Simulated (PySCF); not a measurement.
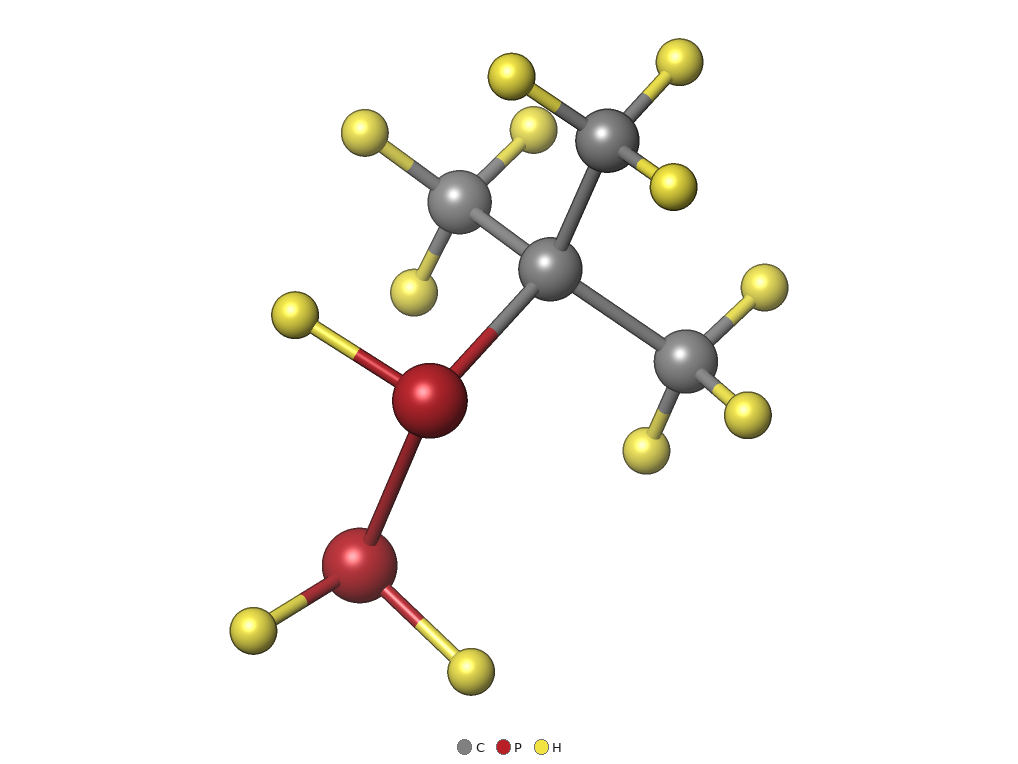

The geometry was computed by an optimisation with GFN2-xTB. No frequency run is at hand to confirm it as a minimum. Method: B3LYP/pcJ-1, gas phase (PySCF 2.14.0).

What does the calculation give?

The species is C₄H₁₂P₂ (`CC(C)(C)PP`).
- dipole moment: 0.71 D

The geometry is semi-empirical. Around P such bond lengths and angles can be off by a tenth of an ångström or more and by several degrees, and values that hang on the shape move with them.

Cost: the B3LYP/pcJ-1 indirect spin-spin coupling run behind this (18 atoms in its input) took 5.3 min of wall time on one thread (processor not recorded).
